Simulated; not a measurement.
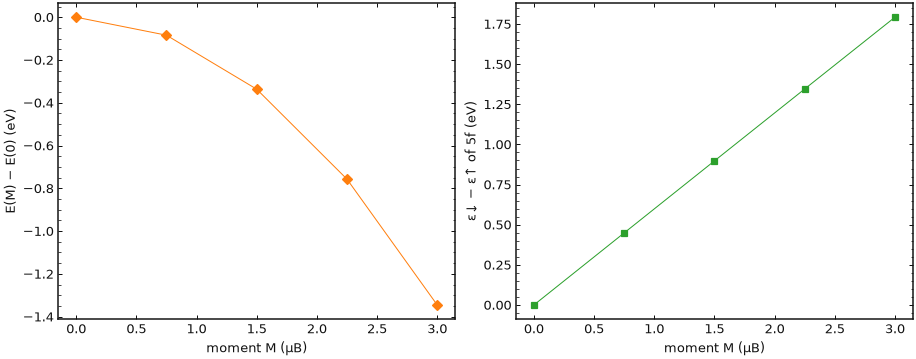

For Fm³⁺ in [Rn] 5f11, the spin moment of the 5f shell is fixed at a series of values. Level of theory: scalar-relativistic Kohn-Sham, BLYP, spin-polarised, spherical densities, finite nucleus. Computed with the in-house radial solver. The plot shows the energy and the exchange splitting.

> Describe both curves.

The energy falls with the moment, to −1.35 eV at M = 3 μB, the largest moment run, in line with Hund's first rule (at fractional spins the functional's fractional-spin error adds to the fall). A fit E = −I M²/4 gives an exchange integral I of about 0.60 eV, and the exchange splitting grows nearly in proportion to M, to 1.79 eV (0.60 eV per μB).

Time and hardware: 5 timed runs behind this needed 0.47 to 0.48 s of wall time each (median 0.47 s), on one thread (processor not recorded).
